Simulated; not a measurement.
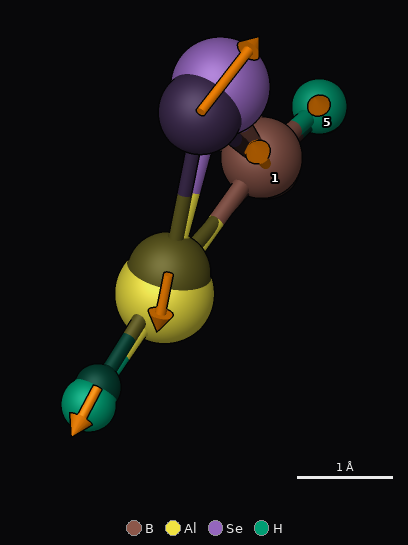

A relaxation of AlBH2Se. The starting structure is drawn faded, the final one solid; orange arrows show the displacements, magnified 3 times. The two geometries are superimposed by the best rigid fit.

A ball-and-stick model, seen from a free direction.

The calculation used RKS PBE-D4/def2-SVP. Settings: force threshold 0.03 eV/Å; at most 250 steps.

> Describe the change and its energy.

The Se atom moves most after the best rigid fit: 0.41 Å. Largest moves by element: Se 0.41 Å, Al 0.24 Å, H 0.21 Å, B 0.20 Å. Some distances before and after: Al–Se 1.946 → 2.383 Å, B–Se 2.338 → 1.954 Å, Al–H 1.520 → 1.590 Å, B–H 1.150 → 1.209 Å. Among the angles between lasting bonds that change: Al–B–Se 52.6° → 73.7°, B–Al–Se 72.6° → 51.9°, B–Al–H 160.8° → 177.8°. Over 6 geometry steps the energy falls by 2.136 eV. Largest force component: 6.7 eV/Å at the start, 0.0063 eV/Å at the end.

Cost: the run behind this (5 atoms in its input) needed 8.5 s on 2 threads of Intel Xeon Platinum 8259CL. Launch command: `dft run in.yaml --threads 2 --pin off --events-out ev --progress --plain --max-ram 4352MiB`. The host was shared with other jobs. The program was a development build.
